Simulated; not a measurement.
# Which axis? Three views of PbO

PbO, tetragonal, space group I4̄2m (No. 121), with a = 5.298 Å and c = 12.195 Å. The picture shows the structure after relaxing cell and atoms with PBEsol.

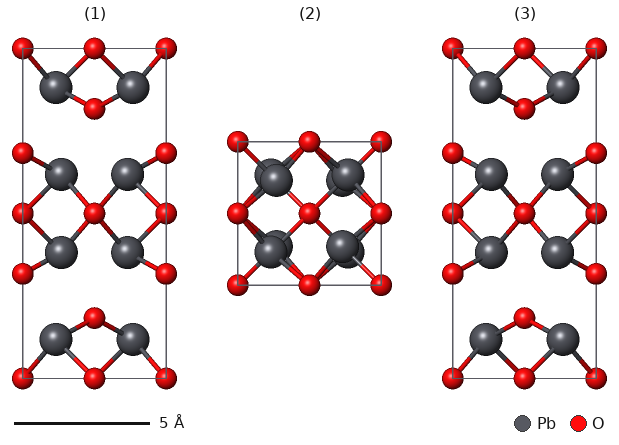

**Which panel looks down c?** Panel (2). Down c the outline of a tetragonal cell is a square, 5.30 Å on a side. The other two show rectangles of 5.30 by 12.19 Å.

Atoms that lie behind one another merge in such a view: the 30 balls drawn show at 23 places down a, 23 places down b and 17 places down c.

The structure was constructed for the calculation and doesn't come from an experiment.

Measured cost: 35 s on 4 threads of Intel Xeon 6975P-C (Granite Rapids), shared host (cell relaxation, PBEsol, PbO, 8 atoms, k-mesh 8×8×8, cutoff 420 eV).
